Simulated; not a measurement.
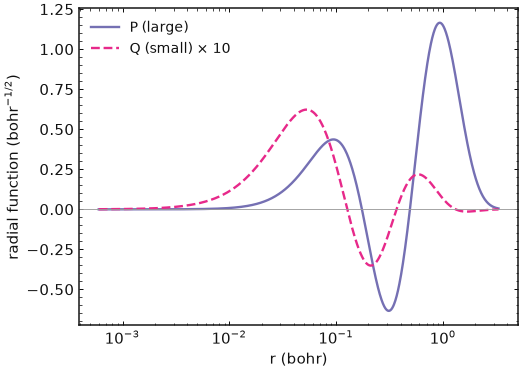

The Po¹¹⁺ ion in the configuration [Kr] 4d10 4f14 5s2 5p5 5d6 (5p1/2: 1, 5p3/2: 4, 5d3/2: 4, 5d5/2: 2). All numbers are computed, not measured: Dirac Kohn-Sham, PBE, spin-unpolarised, spherical densities, finite nucleus (the in-house radial solver).

The plot shows the large and small radial components of the 5d3/2 spinor.

Q: Read the plot.

Answer: The spinor has κ = 2: the large component has l = 2 and 2 radial nodes (r = 0.174 and 0.489 bohr), the small one has l = 1. The small component carries 0.053 % of the norm; ⟨r⟩ = 1.01 bohr and the eigenvalue is −204.8 eV.

Time and hardware: the run behind this took 0.36 s of wall time on one thread (processor not recorded).
